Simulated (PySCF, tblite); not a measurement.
# C₄H₉BN₂S: geometry, infrared bands and NMR shifts

Wanted: the infrared bands and NMR shifts of C₄H₉BN₂S (`C[B@@H-](C#N)[NH2+]C(C)=S`), by calculation.

Computed with tblite 0.8.0 and PySCF 2.14.0, with density-fitted response routines of our own, on a single molecule in the gas phase. Atoms are numbered from 0 throughout.

### 1 Starting geometry

17 atoms, charge 0, multiplicity 1; geometry from: force field or distance geometry start.

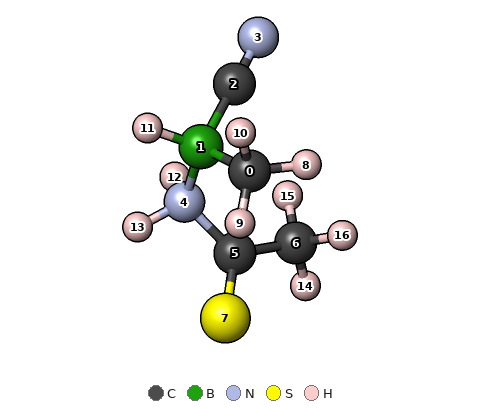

As it starts; carbon dark grey, boron green, nitrogen light blue, sulfur yellow, hydrogen pink, atoms numbered.

### 2 Optimising the geometry with GFN2-xTB

What the job is given:

```
{"job": {"kind": "relax", "xc": "GFN2-xTB", "basis": "xTB"}, "charge": 0, "multiplicity": 1}
C     -1.387500    -1.106100     0.434600
B     -1.153400     0.158400    -0.488900
C     -1.402000     1.460200     0.330900
N     -1.588300     2.432200     0.919900
N      0.208300     0.231000    -1.117700
C      1.258700    -0.363900    -0.395900
C      1.939500     0.331400     0.711300
S      1.664100    -1.691900    -0.777200
H     -1.095200    -0.947200     1.507500
H     -0.923500    -2.014400     0.068900
H     -2.517800    -1.244100     0.499600
H     -1.963100     0.102000    -1.370700
H      0.430300     1.256100    -1.280500
H      0.210700    -0.192700    -2.080800
H      3.053200     0.314700     0.653500
H      1.642600     1.395500     0.697600
H      1.616900    -0.109200     1.677900
```

On the command line:

```
OMP_NUM_THREADS=1 python probes_run.py task.json out
```

This one command runs all jobs of the session in turn.

Output:

```text
step      E/eV     max force
  0    -635.41317   13.682
  1    -636.23823    7.106
  2    -636.74511    3.741
  3    -636.66037    8.745
  4    -636.95765    3.377
  5    -637.01369    1.335
  6    -637.05223    0.404
  7    -637.07510    0.453
  8    -637.08940    0.406
  9    -637.09856    0.221
 10    -637.10562    0.230
 11    -637.11378    0.321
 12    -637.11953    0.301
 13    -637.12264    0.140
 14    -637.12455    0.140
 15    -637.12666    0.169
 16    -637.12852    0.163
 17    -637.12979    0.102
 18    -637.13086    0.085
 19    -637.13229    0.143
 20    -637.13434    0.205
 21    -637.13677    0.217
 22    -637.13898    0.164
 23    -637.14075    0.122
 24    -637.14231    0.132
 25    -637.14370    0.137
 26    -637.14492    0.115
 27    -637.14620    0.112
 28    -637.14779    0.156
 29    -637.14982    0.148
 30    -637.15208    0.114
 31    -637.15428    0.147
 32    -637.15657    0.176
 33    -637.15911    0.174
 34    -637.16142    0.147
 35    -637.16310    0.103
 36    -637.16426    0.087
 37    -637.16520    0.120
 38    -637.16627    0.126
 39    -637.16725    0.128
 40    -637.16791    0.129
 41    -637.16853    0.059
 42    -637.16925    0.090
 43    -637.16979    0.094
 44    -637.17043    0.065
 45    -637.17087    0.048
 46    -637.17135    0.072
 47    -637.17196    0.094
 48    -637.17274    0.086
 49    -637.17356    0.090
 50    -637.17436    0.076
 51    -637.17516    0.079
 52    -637.17591    0.073
 53    -637.17638    0.044
 54    -637.17660    0.037
 55    -637.17673    0.033
 56    -637.17687    0.038
 57    -637.17706    0.048
 58    -637.17727    0.042
 59    -637.17744    0.033
 60    -637.17759    0.042
 61    -637.17775    0.036
 62    -637.17798    0.059
 63    -637.17834    0.073
 64    -637.17867    0.053
 65    -637.17888    0.036
 66    -637.17903    0.031
 67    -637.17921    0.048
 68    -637.17941    0.048
 69    -637.17960    0.038
 70    -637.17978    0.033
 71    -637.18001    0.040
 72    -637.18037    0.069
 73    -637.18087    0.078
 74    -637.18137    0.053
 75    -637.18173    0.072
 76    -637.18205    0.051
 77    -637.18245    0.082
 78    -637.18339    0.130
 79    -637.18434    0.214
 80    -637.18518    0.100
 81    -637.18580    0.178
 82    -637.18642    0.073
 83    -637.18709    0.125
 84    -637.18760    0.229
 85    -637.18811    0.213
 86    -637.18855    0.118
 87    -637.18899    0.047
 88    -637.18929    0.077
 89    -637.18976    0.093
 90    -637.19016    0.084
 91    -637.19060    0.072
 92    -637.19140    0.069
 93    -637.19221    0.130
 94    -637.19411    0.121
 95    -637.19457    0.212
 96    -637.19592    0.139
 97    -637.19676    0.097
 98    -637.19765    0.102
 99    -637.19867    0.125
100    -637.20019    0.081
101    -637.20060    0.229
102    -637.20127    0.056
103    -637.20206    0.135
104    -637.20274    0.114
105    -637.20329    0.058
106    -637.20397    0.060
107    -637.20498    0.056
108    -637.20554    0.069
109    -637.20631    0.081
110    -637.20703    0.115
111    -637.20682    0.191
112    -637.20841    0.056
113    -637.20916    0.054
114    -637.21190    0.125
115    -637.21291    0.082
116    -637.21448    0.082
117    -637.21602    0.116
118    -637.21670    0.178
119    -637.21813    0.143
120    -637.21932    0.113
121    -637.22077    0.114
122    -637.22182    0.098
123    -637.22247    0.093
124    -637.22280    0.091
125    -637.22308    0.098
126    -637.22327    0.059
127    -637.22344    0.040
128    -637.22361    0.041
129    -637.22379    0.021
130    -637.22389    0.019
131    -637.22397    0.026
132    -637.22404    0.026
133    -637.22411    0.031
134    -637.22420    0.030
135    -637.22430    0.027
136    -637.22442    0.033
137    -637.22456    0.030
138    -637.22471    0.035
139    -637.22488    0.044
140    -637.22508    0.039
141    -637.22531    0.045
142    -637.22557    0.044
143    -637.22586    0.041
144    -637.22613    0.034
145    -637.22633    0.038
146    -637.22649    0.047
147    -637.22668    0.078
148    -637.22688    0.045
149    -637.22710    0.080
150    -637.22735    0.052
151    -637.22764    0.050
152    -637.22776    0.038
153    -637.22789    0.025
154    -637.22798    0.028
155    -637.22803    0.016
156    -637.22810    0.018
157    -637.22817    0.016
158    -637.22822    0.015
159    -637.22827    0.019
160    -637.22831    0.016
161    -637.22837    0.021
162    -637.22846    0.019
163    -637.22857    0.017
164    -637.22865    0.015
165    -637.22870    0.015
166    -637.22874    0.016
167    -637.22880    0.016
168    -637.22890    0.022
169    -637.22906    0.021
170    -637.22923    0.026
171    -637.22936    0.026
172    -637.22945    0.048
173    -637.22954    0.021
174    -637.22962    0.014
175    -637.22966    0.014
176    -637.22972    0.015
177    -637.22977    0.018
178    -637.22981    0.013
179    -637.22985    0.012
180    -637.22988    0.011
181    -637.22990    0.011
182    -637.22992    0.012
183    -637.22993    0.013
184    -637.22994    0.010
185    -637.22996    0.009
```

Step by step: (not every step is listed) (the energy doesn't fall at every step)

```tsv
step	energy from step 0 (eV)	largest force (eV/Å)
0	0.0000	13.6818
1	-0.8251	7.1061
2	-1.3319	3.7412
3	-1.2472	8.7448
4	-1.5445	3.3766
5	-1.6005	1.3350
6	-1.6391	0.4038
7	-1.6619	0.4533
8	-1.6762	0.4061
25	-1.7305	0.1366
42	-1.7561	0.0900
59	-1.7643	0.0329
76	-1.7689	0.0510
93	-1.7790	0.1299
110	-1.7939	0.1155
127	-1.8103	0.0405
144	-1.8130	0.0337
161	-1.8152	0.0209
178	-1.8166	0.0134
180	-1.8167	0.0109
181	-1.8167	0.0114
182	-1.8167	0.0119
183	-1.8168	0.0130
184	-1.8168	0.0102
185	-1.8168	0.0093
```

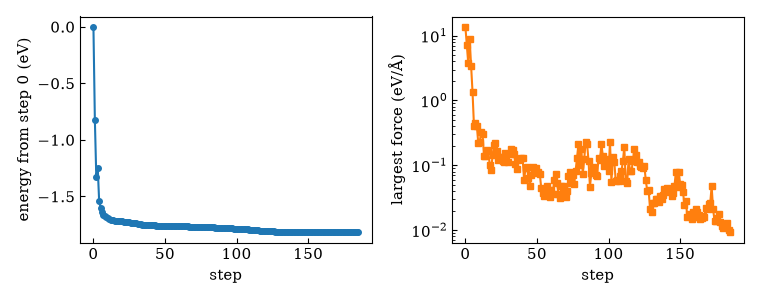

Energy and force, step by step.

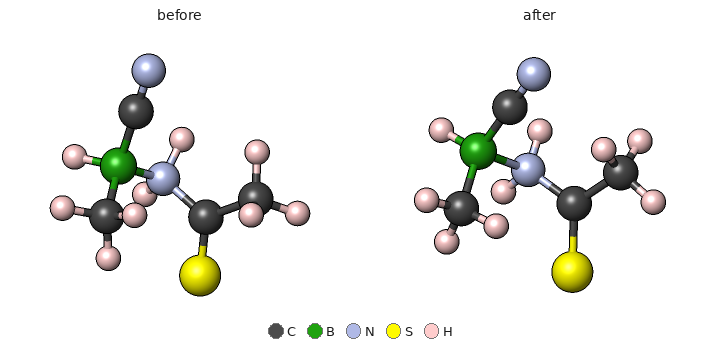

The geometry before (left) and after (right).

Distances of close pairs at the start and the end, largest changes first:

```tsv
bond	before (Å)	after (Å)	change (Å)
B1–N4	1.502	1.758	+0.257
C5–S7	1.440	1.622	+0.182
C0–H10	1.141	1.088	-0.053
N4–H12	1.061	1.017	-0.044
N4–H13	1.052	1.018	-0.034
C0–H8	1.123	1.089	-0.034
C6–H14	1.115	1.086	-0.029
C0–B1	1.583	1.610	+0.027
```

The final coordinates are the input of the step that follows.

### 3 Infrared spectrum with GFN2-xTB

What the job is given:

```
{"job": {"kind": "ir", "xc": "GFN2-xTB", "basis": "xTB"}, "charge": 0, "multiplicity": 1}
C     -1.521319    -1.273001     0.299504
B     -1.301861     0.174360    -0.371815
C     -1.207610     1.326960     0.652755
N     -1.127753     2.192470     1.406184
N      0.277879     0.158950    -1.143464
C      1.341879    -0.312904    -0.342815
C      1.899513     0.657254     0.626590
S      1.838975    -1.848044    -0.506841
H     -0.848871    -1.466275     1.134468
H     -1.390094    -2.082182    -0.418110
H     -2.534694    -1.359219     0.686110
H     -2.020756     0.434841    -1.282782
H      0.378439     1.128402    -1.434886
H      0.112805    -0.459810    -1.934631
H      2.684878     0.194926     1.217026
H      2.304026     1.531170     0.113102
H      1.107568     1.014134     1.289695
```

Output:

```text
mode    cm-1     km/mol
  1      27.7      5.48
  2      88.9      6.11
  3     116.9      9.68
  4     133.9      5.73
  5     162.2      4.67
  6     170.4      0.83
  7     194.4      6.00
  8     272.3      2.12
  9     331.1     54.90
 10     356.5     12.56
 11     401.0     35.62
 12     467.7      8.22
 13     504.0     54.81
 14     515.5      6.15
 15     703.5     22.94
 16     758.5     36.49
 17     766.9     21.01
 18     849.3     31.81
 19     914.7     83.88
 20     923.2    145.35
 21     977.6     17.95
 22     988.9     19.69
 23    1020.2    141.16
 24    1034.7     17.33
 25    1058.1     86.48
 26    1137.8     75.71
 27    1216.3    100.86
 28    1318.4    154.88
 29    1380.0     43.90
 30    1408.5      8.14
 31    1436.7     18.93
 32    1439.6     53.71
 33    1463.3     40.46
 34    1516.7      4.03
 35    1521.4      2.88
 36    2345.0     82.66
 37    2472.5    179.01
 38    2975.3     19.03
 39    2994.9      6.53
 40    3005.2     63.46
 41    3012.8     59.72
 42    3036.7     21.12
 43    3070.5      5.71
 44    3334.6     21.01
 45    3363.1     12.30
```

The strongest bands and the atoms that carry them (share of the mass-weighted mode):

```tsv
cm⁻¹	km/mol	atoms
915	83.9	H11 28 %, H9 16 %, B1 13 %
923	145.3	H11 42 %
1020	141.2	H11 31 %, H12 15 %, H16 11 %, H14 10 %
1058	86.5	H13 57 %, H12 11 %
1216	100.9	C5 59 %, H14 11 %, N4 10 %
1318	154.9	C5 60 %
2345	82.7	C2 58 %, N3 41 %
2472	179.0	H11 93 %
```

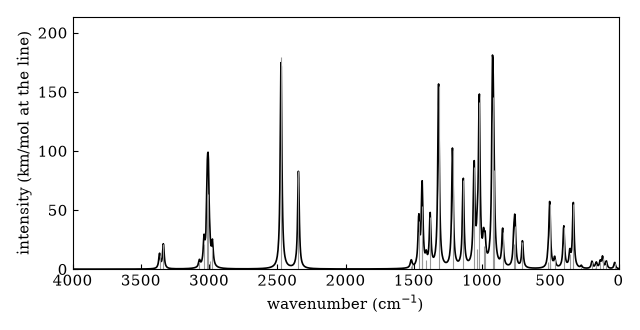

The infrared spectrum from these modes, unscaled. Lines are broadened to a width of 14 cm⁻¹ (Lorentzian).

### 4 NMR shieldings: PBE0/pcSseg-1

Settings changed since step 3:

```diff
@@ -1,2 +1,2 @@
-{"job": {"kind": "ir", "xc": "GFN2-xTB", "basis": "xTB"}, "charge": 0, "multiplicity": 1}
+{"job": {"kind": "nmr", "xc": "PBE0", "basis": "pcSseg-1"}, "charge": 0, "multiplicity": 1}
 C     -1.521319    -1.273001     0.299504
```

Level: GIAO PBE0/pcSseg-1 NMR shielding, non-relativistic, gas phase.

Output:

```text
coarse grid: 14760 points
cycle   1  E = -689.6932262714  dE =  9.186e-01  |g| = 6.079e-01  |ddm| = 3.720e+00
cycle   2  E = -689.4891816378  dE =  2.040e-01  |g| = 1.119e+00  |ddm| = 1.748e+00
cycle   3  E = -689.7891804009  dE = -3.000e-01  |g| = 2.160e-01  |ddm| = 1.191e+00
cycle   4  E = -689.8003648042  dE = -1.118e-02  |g| = 6.452e-02  |ddm| = 2.449e-01
cycle   5  E = -689.8012000727  dE = -8.353e-04  |g| = 2.843e-02  |ddm| = 6.037e-02
cycle   6  E = -689.8013655860  dE = -1.655e-04  |g| = 8.754e-03  |ddm| = 2.868e-02
cycle   7  E = -689.8013844063  dE = -1.882e-05  |g| = 1.627e-03  |ddm| = 8.983e-03
cycle   8  E = -689.8013849638  dE = -5.574e-07  |g| = 5.300e-04  |ddm| = 1.623e-03
final grid: 138120 points
cycle   9  E = -689.8461552027  dE = -4.280e-05  |g| = 1.064e-02  |ddm| = 3.497e-02
cycle  10  E = -689.8460919788  dE =  6.322e-05  |g| = 1.850e-02  |ddm| = 2.861e-02
cycle  11  E = -689.8461817121  dE = -8.973e-05  |g| = 3.266e-03  |ddm| = 2.209e-02
cycle  12  E = -689.8461844127  dE = -2.701e-06  |g| = 4.921e-04  |ddm| = 3.288e-03
cycle  13  E = -689.8461844426  dE = -2.993e-08  |g| = 3.439e-04  |ddm| = 5.188e-04
cycle  14  E = -689.8461844678  dE = -2.519e-08  |g| = 6.074e-05  |ddm| = 2.285e-04
cycle  15  E = -689.8461844686  dE = -8.188e-10  |g| = 1.386e-05  |ddm| = 5.742e-05
converged SCF energy = -689.8461844686

GIAO shielding tensors (ppm)
atom      isotropic    diamagn.    paramagn.     s11        s22        s33       span
  0 C      183.554     249.692     -66.138    174.530    184.445    191.687     17.156
  1 B      113.447     188.332     -74.885     89.268    112.733    138.340     49.072
  2 C       48.107     263.190    -215.083    -74.641    -70.538    289.500    364.141
  3 N      -75.115     339.725    -414.840   -258.532   -225.577    258.763    517.295
  4 N      134.123     326.032    -191.909     77.272    127.623    197.473    120.202
  5 C      -44.700     258.059    -302.759   -245.290     -8.733    119.922    365.212
  6 C      147.453     249.255    -101.802    125.253    133.990    183.117     57.864
  7 S     -284.691    1057.286   -1341.978  -1124.245   -257.500    527.672   1651.917
  8 H       31.756      31.860      -0.104     27.995     31.382     35.892      7.897
  9 H       31.809      30.882       0.927     27.149     30.082     38.195     11.047
 10 H       31.381      28.916       2.466     27.070     27.973     39.100     12.031
 11 H       28.707      29.414      -0.707     26.983     27.649     31.490      4.507
 12 H       25.902      33.326      -7.424     22.434     24.029     31.245      8.810
 13 H       26.049      33.147      -7.098     22.201     23.794     32.151      9.950
 14 H       28.416      29.470      -1.054     24.282     28.261     32.703      8.421
 15 H       29.195      29.043       0.152     25.665     27.486     34.433      8.769
 16 H       27.170      31.318      -4.148     22.056     27.387     32.067     10.011
```

Run time: 35 s. Hardware: 1 thread of Arm Neoverse V1, shared host; peak memory 0.84 GiB.

Shifts follow as δ = σ(reference) − σ, with reference shieldings (ppm) from runs at the same level and on the same kind of geometry: 1H TMS 31.72, 13C TMS 186.9, 15N NH3 267.7, 11B BF3·OEt2 100.1, 33S CS2 504. The references are single molecules in the gas phase, so shifts against H2O, NH3, PH3, H3PO4 or CFCl3 are not on the usual liquid scales and can be off by tens of ppm. Atoms listed in one row are averaged.

```tsv
atoms	environment	σ (ppm)	δ (ppm)	δ scaled to CDCl3
C5	thiocarbonyl carbon	-44.7	231.6	219.7
C2	nitrile carbon	48.1	138.8	133.6
C6	methyl carbon	147.5	39.5	36.6
C0	methyl carbon bonded to B	183.6	3.4	1.4
H12	hydrogen on a donor nitrogen of a Lewis adduct	25.90	5.81	–
H13	hydrogen on a donor nitrogen of a Lewis adduct	26.05	5.67	–
H14, H15, H16	hydrogen on a methyl carbon	28.26	3.46	3.36
H11	hydrogen on a boron bonded to 2 C, N	28.71	3.01	–
H8, H9, H10	hydrogen on a methyl carbon bonded to B	31.65	0.07	0.17
B1	boron bonded to 2 C, N, H	113.4	-13.4	–
N3	nitrile nitrogen	-75.1	342.8	–
N4	donor nitrogen of a Lewis adduct	134.1	133.6	–
S7	thione sulfur	-285	788	–
```

The scaled column applies a straight-line fit of computed shieldings to shifts measured in CDCl3, with any fitted terms for Cl, Br or S neighbours (root-mean-square error 0.16 ppm for H, 1.9 ppm for C).

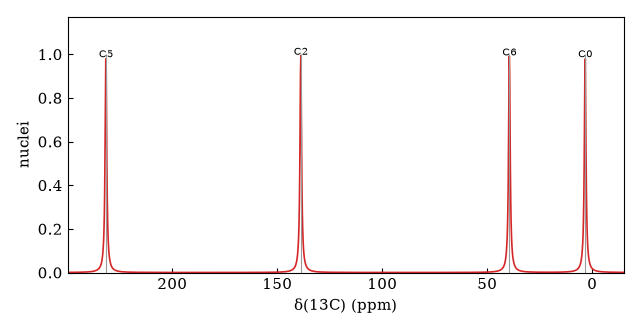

13C lines at the computed shifts, without couplings. Lines are broadened to a width of 0.91 ppm (Lorentzian).

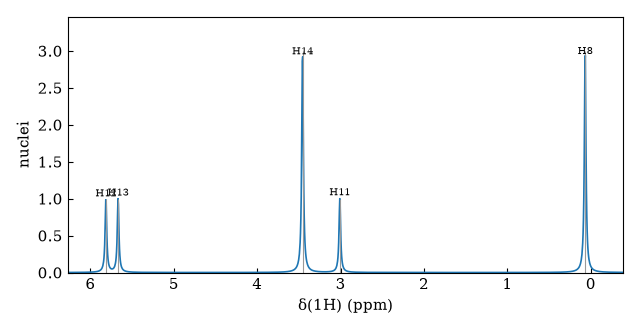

1H lines at the computed shifts, without couplings. Lines are broadened to a width of 0.02 ppm (Lorentzian).

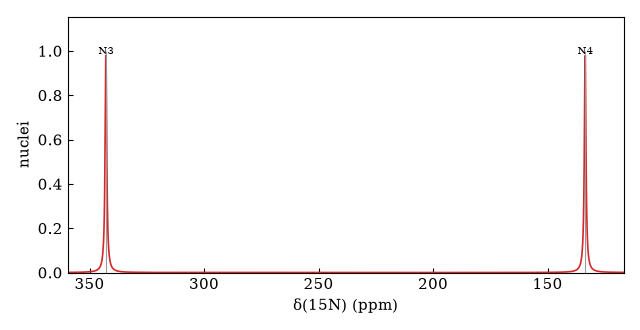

15N lines at the computed shifts, without couplings. Lines are broadened to a width of 0.84 ppm (Lorentzian).

Charges from the same density, by scheme (e):

```tsv
atoms	Mulliken	IAO	Hirshfeld	ESP fit
C0	-0.47	-0.55	-0.21	-0.38
B1	0.21	-0.08	0.06	0.36
C2	-0.12	0.04	0.00	0.14
N3	-0.27	-0.27	-0.24	-0.46
N4	-0.35	-0.30	-0.04	-0.35
C5	-0.23	0.06	0.11	0.12
C6	-0.16	-0.45	-0.12	-0.35
S7	0.00	-0.06	-0.07	-0.15
```

Hirshfeld charges:

C0 -0.21; B1 0.06; C2 0.00; N3 -0.24; N4 -0.04; C5 0.11; C6 -0.12; S7 -0.07; H8 0.02; H9 0.02; H10 0.04; H11 -0.07; H12 0.17; H13 0.16; H14 0.06; H15 0.06; H16 0.06

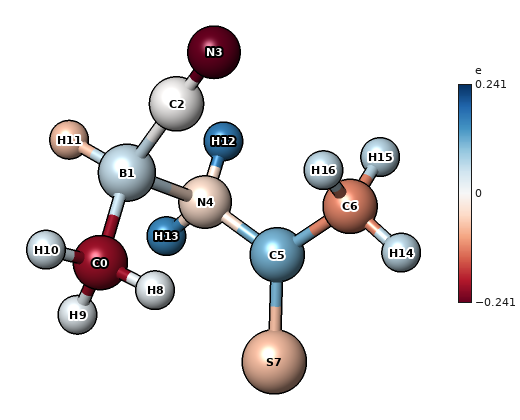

Hirshfeld charges, as colours on the atoms.

Mayer bond orders: C0–B1 1.05, B1–C2 0.87, C2–N3 2.92, B1–N4 0.46, N4–C5 1.00, C5–C6 1.02, C5–S7 1.94.

### 5 Outcome

| quantity | value |
| --- | --- |
| strongest single infrared mode (GFN2-xTB) | 2472 cm⁻¹, 179 km/mol |
| zero-point energy (GFN2-xTB) | 81.8 kcal/mol |
| 13C shifts against TMS (PBE0/pcSseg-1) | 231.6, 138.8, 39.5, 3.4 ppm |
| 1H shifts against TMS (PBE0/pcSseg-1, means over atoms taken as alike) | 5.81, 5.67, 3.46, 3.01, 0.07 ppm |
| 11B shifts against BF3·OEt2 (PBE0/pcSseg-1) | -13.4 ppm |
| 15N shifts against NH3 (PBE0/pcSseg-1) | 342.8, 133.6 ppm |
| 33S shifts against CS2 (PBE0/pcSseg-1) | 788 ppm |

In words: The optimisation took 185 steps and gained 1.817 eV; among the close pairs (by a distance rule), B1–N4 changed most, from 1.502 to 1.758 Å. All 45 modes are real, so the xTB geometry is a minimum. The strongest single mode, at 2472 cm⁻¹, moves mainly H11. GFN2-xTB is a fitted tight-binding method: band positions and strengths are rough. Its intensities can rank the bands wrongly. C5 (thiocarbonyl carbon) lies farthest downfield among carbon, at 231.6 ppm; low-lying n→π* states of the double bond to the heteroatom give a large paramagnetic term (-303 ppm). At PBE0/pcSseg-1: Shielding is most anisotropic at S7 (span 1652 ppm, paramagnetic term -1342 ppm).
